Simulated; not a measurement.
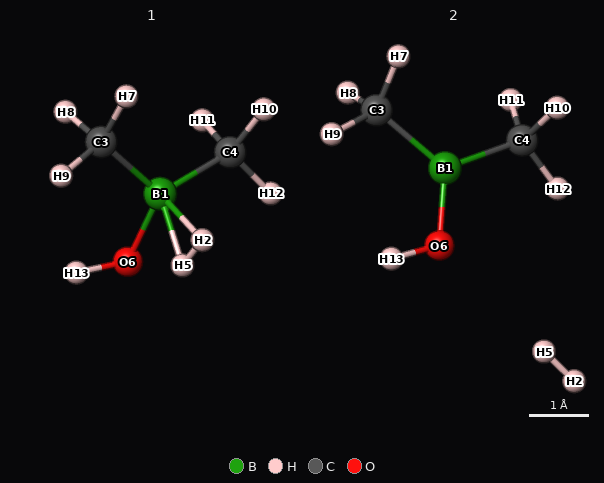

Two geometries of C2H9BO (started from a transition state, displaced along its imaginary mode), drawn at one scale. One is the start of a relaxation, the other its converged end. Style: ball-and-stick. Shown at a tilt.

Level of theory: RKS PBE0-D4/def2-TZVP. Set-up: force threshold 0.005 eV/Å; at most 200 steps.

Which geometry has the lower energy?

Answer. Structure 2 is the relaxed one. H2 moves most after the best rigid fit: 3.02 Å. Largest moves by element: H 3.02 Å, O 1.21 Å, C 0.79 Å, B 0.56 Å. Among the contacts that change: B1–H2 1.515 → 4.301 Å, B1–H5 1.441 → 3.588 Å, B1–O6 1.468 → 1.365 Å, H2–H5 0.693 → 0.748 Å. Bonds break: B1–H5 (1.44 → 3.59 Å). Among the angles between lasting bonds that change: B1–C4–H10 117.1° → 109.2°, B1–C4–H11 104.8° → 111.9°, B1–C3–H7 116.9° → 111.5°. The energy falls by 32.6 kcal/mol in 84 accepted moves (93 points after the start). The largest force component goes from 3.5 to 0.0044 eV/Å. The line search rejected the trial steps at points 9, 27, 29, 39, 45, 52, 58, 71 and more of the run, counted from 0. The forces were under the threshold at step 41 (counted from 0), but the run went on from there. Cost: 3.2 min on 4 threads of Arm Neoverse V1 (shared host).
